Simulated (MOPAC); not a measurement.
## Run report: C$_{2}$H$_{7}$BO$_{2}$Si, frequency calculation (part 1 of 4)

- system: C$_{2}$H$_{7}$BO$_{2}$Si, SMILES C=CB(O)O[SiH3]
- method: PM7, closed shell, dispersion built in (MOPAC 23.2.5)

The geometry was optimised with PM7.

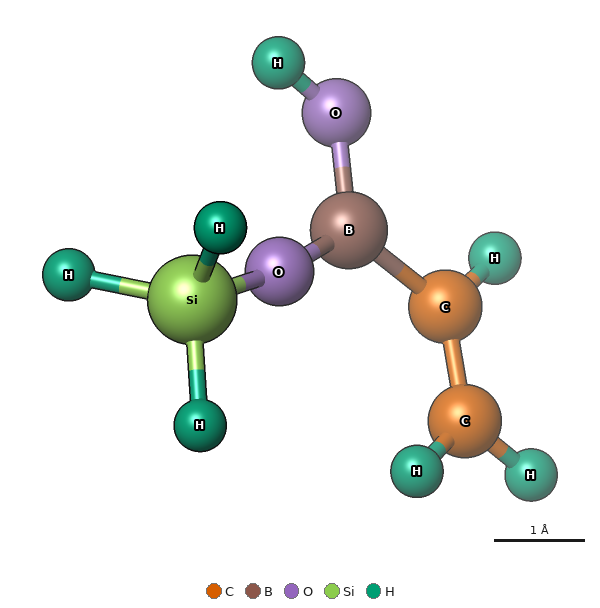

Figure 1. The structure (ball-and-stick view, seen at a tilt). Bond lengths as drawn: B–C 1.56 Å, B–O 1.37 to 1.39 Å, C–C 1.33 Å, C–H 1.08 to 1.09 Å, H–O 0.96 Å, H–Si 1.46 Å and O–Si 1.56 Å.

## The input (input.mop)
```
PM7 FORCE AUX(PRECISION=6) THREADS=1
frequencies of C2H7BO2Si
C=CB(O)O[SiH3]
C      0.005891 1    -0.162125 1    -0.103279 1
C      1.312378 1     0.049824 1     0.029594 1
B      1.942146 1     1.480537 1     0.000241 1
O      3.332762 1     1.525830 1     0.099123 1
O      1.221102 1     2.637460 1    -0.110788 1
Si     0.601988 1     4.061244 1    -0.228615 1
H     -0.730527 1     0.616145 1    -0.239937 1
H     -0.441381 1    -1.147040 1    -0.086009 1
H      2.033232 1    -0.755435 1     0.165947 1
H      3.762673 1     2.381356 1     0.085531 1
H      0.840236 1     4.832452 1     0.986638 1
H      1.184051 1     4.793269 1    -1.348433 1
H     -0.838972 1     3.978825 1    -0.440310 1
```

Run on 1 thread of Arm Neoverse N1, 98 GiB of memory available, shared host.

Launch command:
```bash
mopac input.mop
```

## The program's output
```
MOPAC v23.2.5
PM7 CALCULATION RESULTS

 *  PM7        - The PM7 Hamiltonian to be used
 *  FORCE      - FORCE CALCULATION SPECIFIED
 *  THREADS=1  - MULTI-THREADING NOT USED
 *  AUX        - OUTPUT AUXILIARY INFORMATION
PM7 FORCE AUX(PRECISION=6) THREADS=1
 frequencies of C2H7BO2Si
 C=CB(O)O[SiH3]
   ATOM   CHEMICAL          X               Y               Z
  NUMBER   SYMBOL      (ANGSTROMS)     (ANGSTROMS)     (ANGSTROMS)

     1       C          0.00589100  *  -0.16212500  *  -0.10327900  *
     2       C          1.31237800  *   0.04982400  *   0.02959400  *
     3       B          1.94214600  *   1.48053700  *   0.00024100  *
     4       O          3.33276200  *   1.52583000  *   0.09912300  *
     5       O          1.22110200  *   2.63746000  *  -0.11078800  *
     6      Si          0.60198800  *   4.06124400  *  -0.22861500  *
     7       H         -0.73052700  *   0.61614500  *  -0.23993700  *
     8       H         -0.44138100  *  -1.14704000  *  -0.08600900  *
     9       H          2.03323200  *  -0.75543500  *   0.16594700  *
    10       H          3.76267300  *   2.38135600  *   0.08553100  *
    11       H          0.84023600  *   4.83245200  *   0.98663800  *
    12       H          1.18405100  *   4.79326900  *  -1.34843300  *
    13       H         -0.83897200  *   3.97882500  *  -0.44031000  *

          CARTESIAN COORDINATES

    NO.       ATOM           X           Y           Z

     1         C          0.0059     -0.1621     -0.1033
     2         C          1.3124      0.0498      0.0296
     3         B          1.9421      1.4805      0.0002
     4         O          3.3328      1.5258      0.0991
     5         O          1.2211      2.6375     -0.1108
     6        Si          0.6020      4.0612     -0.2286
     7         H         -0.7305      0.6161     -0.2399
     8         H         -0.4414     -1.1470     -0.0860
     9         H          2.0332     -0.7554      0.1659
    10         H          3.7627      2.3814      0.0855
    11         H          0.8402      4.8325      0.9866
    12         H          1.1841      4.7933     -1.3484
    13         H         -0.8390      3.9788     -0.4403

           Empirical Formula: C2 H7 O2 B Si  =    13 atoms

      MOLECULAR POINT GROUP   :   Cs

      RHF CALCULATION, NO. OF DOUBLY OCCUPIED LEVELS = 17

          HEAT OF FORMATION =    -167.499467 KCALS/MOLE

          CARTESIAN COORDINATE DERIVATIVES

   NUMBER  ATOM         X            Y            Z

     1       C     -0.041869    -0.018359    -0.014113
     2       C     -0.002053     0.026191    -0.029956
     3       B      0.029950     0.034744     0.007031
     4       O     -0.019123    -0.003374    -0.002543
     5       O     -0.004450    -0.021242     0.002787
     6      Si     -0.005964    -0.023666     0.003551
     7       H     -0.004926    -0.023905     0.011069
     8       H      0.024518     0.032630     0.003652
     9       H     -0.000143    -0.024746     0.020241
    10       H      0.011403     0.009161     0.001811
    11       H      0.007497     0.006494     0.013084
    12       H      0.005431     0.003991    -0.017172
    13       H     -0.000273     0.002079     0.000558

 DIPOLE           X         Y         Z       TOTAL
 POINT-CHG.    -0.774     1.797     0.078     1.958
 HYBRID         0.565    -0.257    -0.036     0.622
 SUM           -0.209     1.540     0.042     1.555

          GRADIENT NORM =   0.10841

          MOLECULAR WEIGHT =  101.97

          ROTATIONAL CONSTANTS IN CM(-1)

          A =    0.13772309   B =    0.05991013   C =    0.04234157

           PRINCIPAL MOMENTS OF INERTIA IN UNITS OF 10**(-40)*GRAM-CM**2

          A =      203.2539   B =      467.2457   C =      661.1174

          ORIENTATION OF MOLECULE IN FORCE CALCULATION

    NO.       ATOM         X         Y         Z

     1          C      -1.6262   -1.9920   -0.0309
     2          C      -0.2960   -1.9920   -0.0309
     3          B       0.5476   -0.6757   -0.0309
     4          O       1.9304   -0.8495   -0.0857
     5          O       0.0126    0.5821    0.0205
     6         Si      -0.3804    2.0878    0.0723
     7          H      -2.2392   -1.1026   -0.0296
     8          H      -2.2207   -2.8959   -0.0323
     9          H       0.2973   -2.9056   -0.0327
    10          H       2.4876   -0.0708   -0.0877
    11          H       0.0979    2.7064    1.3040
    12          H       0.1961    2.8175   -1.0519
    13          H      -1.8299    2.2425    0.0183

    FIRST DERIVATIVES WILL BE USED IN THE CALCULATION OF SECOND DERIVATIVES

          ESTIMATED TIME TO COMPLETE CALCULATION =        0.61 SECONDS

    FOR POINT-GROUP Cs   THERE ARE   2 UNIQUE SYMMETRY FUNCTIONS.

 STEP:   1 TIME =     0.01 SECS, INTEGRAL =      0.01 TIME LEFT: 172799.98
 STEP:   2 TIME =     0.01 SECS, INTEGRAL =      0.02 TIME LEFT: 172799.97
 STEP:   3 TIME =     0.01 SECS, INTEGRAL =      0.04 TIME LEFT: 172799.96
 STEP:   4 TIME =     0.01 SECS, INTEGRAL =      0.05 TIME LEFT: 172799.95
 STEP:   5 TIME =     0.02 SECS, INTEGRAL =      0.06 TIME LEFT: 172799.93
 STEP:   6 TIME =     0.01 SECS, INTEGRAL =      0.07 TIME LEFT: 172799.92
 STEP:   7 TIME =     0.01 SECS, INTEGRAL =      0.09 TIME LEFT: 172799.91
 STEP:   8 TIME =     0.01 SECS, INTEGRAL =      0.10 TIME LEFT: 172799.89
 STEP:   9 TIME =     0.02 SECS, INTEGRAL =      0.11 TIME LEFT: 172799.88
 STEP:  10 TIME =     0.01 SECS, INTEGRAL =      0.12 TIME LEFT: 172799.87
 STEP:  11 TIME =     0.01 SECS, INTEGRAL =      0.14 TIME LEFT: 172799.86
 STEP:  12 TIME =     0.01 SECS, INTEGRAL =      0.15 TIME LEFT: 172799.84
 STEP:  13 TIME =     0.01 SECS, INTEGRAL =      0.16 TIME LEFT: 172799.83
 STEP:  14 TIME =     0.02 SECS, INTEGRAL =      0.18 TIME LEFT: 172799.82
 STEP:  15 TIME =     0.01 SECS, INTEGRAL =      0.19 TIME LEFT: 172799.80
 STEP:  16 TIME =     0.01 SECS, INTEGRAL =      0.20 TIME LEFT: 172799.79
 STEP:  17 TIME =     0.01 SECS, INTEGRAL =      0.21 TIME LEFT: 172799.78
 STEP:  18 TIME =     0.01 SECS, INTEGRAL =      0.22 TIME LEFT: 172799.77
 STEP:  19 TIME =     0.01 SECS, INTEGRAL =      0.23 TIME LEFT: 172799.76
 STEP:  20 TIME =     0.01 SECS, INTEGRAL =      0.24 TIME LEFT: 172799.75
 STEP:  21 TIME =     0.01 SECS, INTEGRAL =      0.25 TIME LEFT: 172799.74
 STEP:  22 TIME =     0.01 SECS, INTEGRAL =      0.27 TIME LEFT: 172799.73
 STEP:  23 TIME =     0.01 SECS, INTEGRAL =      0.28 TIME LEFT: 172799.71
 STEP:  24 TIME =     0.01 SECS, INTEGRAL =      0.29 TIME LEFT: 172799.70
 STEP:  25 TIME =     0.01 SECS, INTEGRAL =      0.30 TIME LEFT: 172799.69
 STEP:  26 TIME =     0.01 SECS, INTEGRAL =      0.31 TIME LEFT: 172799.68
 STEP:  27 TIME =     0.01 SECS, INTEGRAL =      0.32 TIME LEFT: 172799.67
 STEP:  28 TIME =     0.01 SECS, INTEGRAL =      0.34 TIME LEFT: 172799.66
 STEP:  29 TIME =     0.01 SECS, INTEGRAL =      0.35 TIME LEFT: 172799.64
 STEP:  30 TIME =     0.01 SECS, INTEGRAL =      0.36 TIME LEFT: 172799.63
 STEP:  31 TIME =     0.01 SECS, INTEGRAL =      0.37 TIME LEFT: 172799.62
 STEP:  32 TIME =     0.01 SECS, INTEGRAL =      0.38 TIME LEFT: 172799.61
 STEP:  33 TIME =     0.01 SECS, INTEGRAL =      0.39 TIME LEFT: 172799.60
 STEP:  34                       INTEGRAL =      0.39 TIME LEFT: 172799.60
 STEP:  35                       INTEGRAL =      0.39 TIME LEFT: 172799.60
 STEP:  36                       INTEGRAL =      0.39 TIME LEFT: 172799.60
 STEP:  37 TIME =     0.01 SECS, INTEGRAL =      0.41 TIME LEFT: 172799.59
 STEP:  38 TIME =     0.01 SECS, INTEGRAL =      0.42 TIME LEFT: 172799.57
 STEP:  39 TIME =     0.01 SECS, INTEGRAL =      0.43 TIME LEFT: 172799.57

(To convert to Hartree/Bohr^2, multiply by (10^(-21) x N x a0^2)/(4.184 x 627.51) =  0.0642)

           FORCE MATRIX IN MILLIDYNES/ANGSTROM

                  C  1       C  2       B  3       O  4       O  5      Si  6
 ------------------------------------------------------------------------------
     C    1  22.427062
     C    2  17.569421  22.451316
     B    3   0.587779   2.918832  10.575012
     O    4   0.049273   0.530177   3.987713   7.334675
     O    5   0.019726   0.470248   4.131997   1.029185   9.969426
    Si    6   0.019229   0.047409   1.019509   0.132056   4.278317   9.670252
     H    7   3.564577   0.780483   0.112071   0.013215   0.053562   0.040342
     H    8   3.526286   0.818376   0.137289   0.012546   0.025910   0.012774
     H    9   0.810733   3.488883   0.520878   0.033072   0.027213   0.007973
     H   10   0.008469   0.085615   0.838856   3.794998   0.140125   0.087202
     H   11   0.002149   0.007902   0.048415   0.011223   0.289403   2.866938
     H   12   0.002066   0.008745   0.047782   0.010262   0.286658   2.867021
     H   13   0.006280   0.001376   0.038800   0.021622   0.272703   2.872101

                  H  7       H  8       H  9       H 10       H 11       H 12
 ------------------------------------------------------------------------------
     H    7   4.306249
     H    8   0.474325   4.281158
     H    9   0.154518   0.083035   4.260373
     H   10   0.006104   0.008810   0.006626   4.362587
     H   11   0.002332   0.001699   0.001417   0.005263   3.083505
     H   12   0.002017   0.001674   0.001413   0.005614   0.180063   3.083505
     H   13   0.003125   0.002309   0.001982   0.007445   0.178976   0.178210

                  H 13
 ------------------
     H   13   3.084008

          HEAT OF FORMATION =    -167.499467 KCALS/MOLE

          ZERO POINT ENERGY      54.497 KCAL/MOL

         NOTE: SYSTEM IS NOT A GROUND STATE, THEREFORE ZERO POINT
         ENERGY IS NOT MEANINGFULL. ZERO POINT ENERGY PRINTED
         DOES NOT INCLUDE THE  1 IMAGINARY FREQUENCIES

           NORMAL COORDINATE ANALYSIS (Total motion = 1 Angstrom)

   Root No.       1         2         3         4         5         6         7         8

                 1 A"      2 A"      1 A'      2 A'      3 A"      3 A'      4 A"      4 A'

                 -94.2      82.2     109.1     188.1     252.8     327.0     364.0     439.5

           1   -0.0005   -0.0019   -0.0131   -0.0076   -0.0002   -0.0677   -0.0004   -0.0459
           2    0.0007    0.0022    0.0843   -0.0979    0.0003   -0.0385    0.0005   -0.0333
           3   -0.0257   -0.0731    0.0030   -0.0033   -0.0102    0.0007   -0.0151    0.0000
           4   -0.0005    0.0026   -0.0129   -0.0083    0.0001   -0.0656    0.0004   -0.0442
           5    0.0007   -0.0030    0.0255    0.0095   -0.0001   -0.0086   -0.0005    0.1032
           6   -0.0267    0.1028    0.0010   -0.0000    0.0034    0.0015    0.0165    0.0039
           7    0.0007    0.0005    0.0365   -0.0212   -0.0003   -0.0102    0.0028    0.0591
           8   -0.0007   -0.0006   -0.0070    0.0207    0.0003   -0.0358   -0.0032    0.0368
           9    0.0248    0.0200   -0.0012    0.0011   -0.0120   -0.0008    0.1097   -0.0006
          10   -0.0006   -0.0013    0.0326   -0.0282    0.0008    0.0157   -0.0004    0.0684
          11    0.0010    0.0015   -0.0370   -0.0608   -0.0009    0.1137    0.0005   -0.0180
          12   -0.0262   -0.0510   -0.0021   -0.0010    0.0308    0.0030   -0.0160   -0.0026
          13    0.0030    0.0003    0.0767    0.0857   -0.0012    0.0786   -0.0008   -0.0454
          14   -0.0037   -0.0002    0.0084    0.0643    0.0015   -0.0017    0.0010   -0.0213
          15    0.1235    0.0077   -0.0016   -0.0000   -0.0499   -0.0021   -0.0329    0.0006
          16   -0.0008    0.0002   -0.0552   -0.0166    0.0004    0.0185   -0.0000    0.0017
          17    0.0008   -0.0002   -0.0294    0.0375   -0.0005   -0.0290    0.0001   -0.0144
          18   -0.0288    0.0078    0.0006    0.0019    0.0160   -0.0014   -0.0019   -0.0001
          19    0.0005   -0.0068    0.0224   -0.0792   -0.0011   -0.0933    0.0047   -0.1600
          20   -0.0004    0.0078    0.1080   -0.1485    0.0013   -0.0572   -0.0054   -0.1160
          21    0.0114   -0.2643    0.0030   -0.0027   -0.0422    0.0008    0.1840    0.0007
          22   -0.0015   -0.0010   -0.0521    0.0695    0.0002   -0.0425   -0.0064    0.0782
          23    0.0018    0.0012    0.1098   -0.1490   -0.0002   -0.0564    0.0072   -0.1186
          24   -0.0610   -0.0391    0.0047   -0.0071    0.0087   -0.0004   -0.2464   -0.0058
          25   -0.0015    0.0075   -0.0528    0.0480    0.0009   -0.0712   -0.0040   -0.0153
          26    0.0018   -0.0086    0.0001    0.0410   -0.0010   -0.0156    0.0045    0.1109
          27   -0.0637    0.2932    0.0010   -0.0007    0.0332    0.0015   -0.1546    0.0031
          28    0.0003   -0.0029    0.0402    0.0105    0.0005   -0.1053   -0.0042    0.1043
          29   -0.0001    0.0033   -0.0403   -0.0867   -0.0005    0.2049    0.0048   -0.0461
          30    0.0146   -0.1143   -0.0024   -0.0025    0.0193    0.0087   -0.1645   -0.0042
          31    0.0899   -0.0004   -0.0851   -0.0300    0.1896   -0.0070    0.0137    0.0090
          32    0.1802   -0.0030   -0.0032    0.0531    0.0930   -0.0115   -0.0066   -0.0226
          33   -0.1710    0.0095   -0.0009   -0.0021   -0.1212    0.0014   -0.0041    0.0015
          34   -0.0989    0.0008   -0.0851   -0.0299   -0.1958   -0.0070   -0.0139    0.0085
          35   -0.1702    0.0025   -0.0035    0.0530   -0.0861   -0.0115    0.0068   -0.0222
          36   -0.1765    0.0097    0.0050    0.0075   -0.1166   -0.0019   -0.0030   -0.0026
          37    0.0016    0.0001   -0.0655   -0.0232    0.0073    0.0131    0.0007    0.0043
          38   -0.0018   -0.0003   -0.1322   -0.0309   -0.0085   -0.0790   -0.0008    0.0108
          39    0.0645    0.0059   -0.0021    0.0001    0.2867   -0.0028    0.0261    0.0009

   Root No.       9        10        11        12        13        14        15        16

                 5 A"      5 A'      6 A"      6 A'      7 A"      7 A'      8 A'      8 A"

                 530.5     596.5     624.3     724.8     725.4     820.4     864.3     958.2

           1   -0.0001   -0.0353    0.0002    0.0053    0.0004    0.0020   -0.0201   -0.0002
           2    0.0001   -0.0212   -0.0003    0.0039    0.0008    0.0032   -0.0226   -0.0017
           3   -0.0019    0.0008    0.0086    0.0008   -0.0039    0.0003    0.0001    0.0022
           4    0.0005   -0.0315   -0.0021    0.0046    0.0003    0.0017   -0.0165   -0.0002
           5   -0.0006   -0.0849    0.0023    0.0119    0.0016    0.0061   -0.0435   -0.0006
           6    0.0198   -0.0014   -0.0803    0.0009   -0.0020    0.0002   -0.0007   -0.0003
           7    0.0012    0.0394    0.0032   -0.0032   -0.0004    0.0043    0.0368   -0.0010
           8   -0.0014   -0.0478   -0.0036   -0.0020   -0.0004   -0.0079    0.0395    0.0027
           9    0.0478   -0.0024    0.1237   -0.0000    0.0018   -0.0005    0.0002   -0.0024
          10   -0.0016    0.0929   -0.0004   -0.0052   -0.0006   -0.0075   -0.0189    0.0015
          11    0.0018   -0.0164    0.0005    0.0012   -0.0002    0.0032    0.0414   -0.0006
          12   -0.0622   -0.0032   -0.0157   -0.0003    0.0062   -0.0001    0.0016   -0.0035
          13   -0.0006   -0.0148   -0.0004    0.0272    0.0046    0.0027    0.0013   -0.0010
          14    0.0006   -0.0057    0.0005    0.0073   -0.0000   -0.0014    0.0172    0.0026
          15   -0.0220    0.0001   -0.0168   -0.0054    0.0332   -0.0001    0.0004   -0.0068
          16   -0.0000   -0.0258   -0.0000   -0.0211   -0.0036   -0.0097    0.0020   -0.0001
          17    0.0001    0.0667    0.0000   -0.0188   -0.0013   -0.0259   -0.0120   -0.0012
          18   -0.0023    0.0025   -0.0010    0.0051   -0.0388   -0.0004   -0.0005   -0.0077
          19    0.0007    0.0320   -0.0073   -0.0113   -0.0017   -0.0120    0.0591    0.0061
          20   -0.0008    0.0280    0.0084   -0.0092   -0.0009   -0.0076    0.0386    0.0033
          21    0.0278    0.0006   -0.2852    0.0004   -0.0029    0.0005   -0.0002    0.0058
          22   -0.0015   -0.1110    0.0100    0.0217    0.0025    0.0164   -0.1165   -0.0074
          23    0.0017    0.0309   -0.0114   -0.0083   -0.0008   -0.0082    0.0489    0.0039
          24   -0.0572    0.0045    0.3905   -0.0002   -0.0019   -0.0003    0.0047    0.0008
          25   -0.0002   -0.0787    0.0002    0.0071    0.0007   -0.0030   -0.0162    0.0043
          26    0.0002   -0.1108   -0.0003    0.0118    0.0015    0.0014   -0.0355    0.0023
          27   -0.0080   -0.0009    0.0084    0.0006    0.0014    0.0000   -0.0005    0.0065
          28    0.0172   -0.0045   -0.0014   -0.0246   -0.0038    0.0100    0.3654   -0.0045
          29   -0.0196    0.0654    0.0016    0.0197    0.0029   -0.0114   -0.3018    0.0051
          30    0.6669    0.0016   -0.0536    0.0035   -0.0138   -0.0011   -0.0184   -0.0024
          31    0.0124    0.0141   -0.0006    0.0558    0.0691    0.1123   -0.0173   -0.2769
          32   -0.0223    0.0575   -0.0042   -0.1087   -0.2807    0.2873   -0.0117    0.1433
          33    0.0056   -0.0117    0.0019    0.0248    0.1018   -0.2226    0.0086    0.0412
          34   -0.0120    0.0144    0.0008    0.0705   -0.0461    0.1237   -0.0178    0.2812
          35    0.0219    0.0561    0.0041   -0.1807    0.2353    0.2741   -0.0113   -0.1470
          36    0.0075    0.0134    0.0021   -0.0679    0.1076    0.2331   -0.0086    0.0198
          37    0.0008   -0.0162    0.0002    0.0359    0.0133    0.0116    0.0063    0.0081
          38   -0.0009    0.1443   -0.0002    0.4983    0.0580    0.1295    0.0382   -0.0104
          39    0.0313    0.0046    0.0062   -0.0320    0.3143    0.0042    0.0011    0.3083

   Root No.      17        18        19        20        21        22        23        24

                 9 A'     10 A'      9 A"     11 A'     10 A"     12 A'     13 A'     14 A'

                 958.6     969.6     989.4    1054.8    1097.1    1211.7    1290.1    1328.4
```

Run time: the MOPAC run behind this (13 atoms in its input) took 0.49 s of wall time on one thread of Arm Neoverse N1. The machine was shared with other jobs, which can slow a run.
